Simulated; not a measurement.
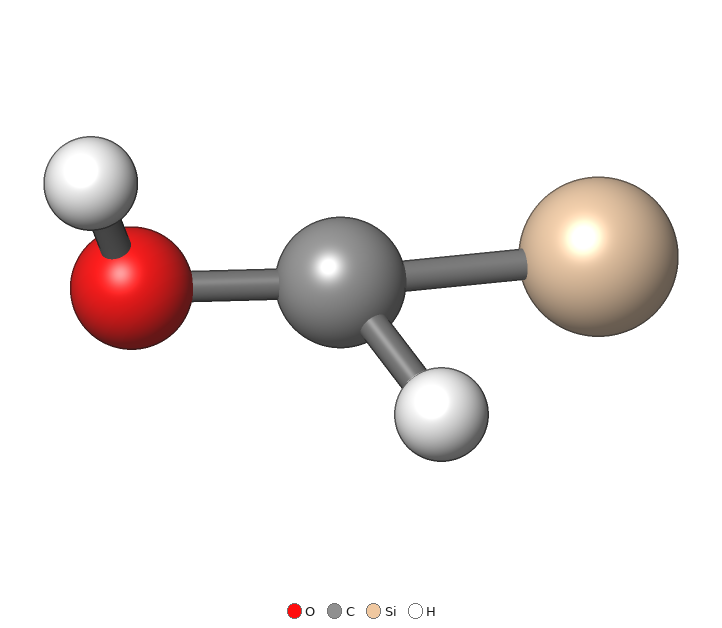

Computed geometry: PBE-D4/def2-SVP optimisation. No frequency run is at hand to confirm it as a minimum. Level of theory: RKS PBE-D4/def2-SVP.

Give the dipole moment at this level.

Answer. 1.86 D.

Time and hardware: the run behind this (5 atoms in its input) took 14 s on 2 threads of Arm Neoverse V2. The host was shared with other jobs. The program was a development build.
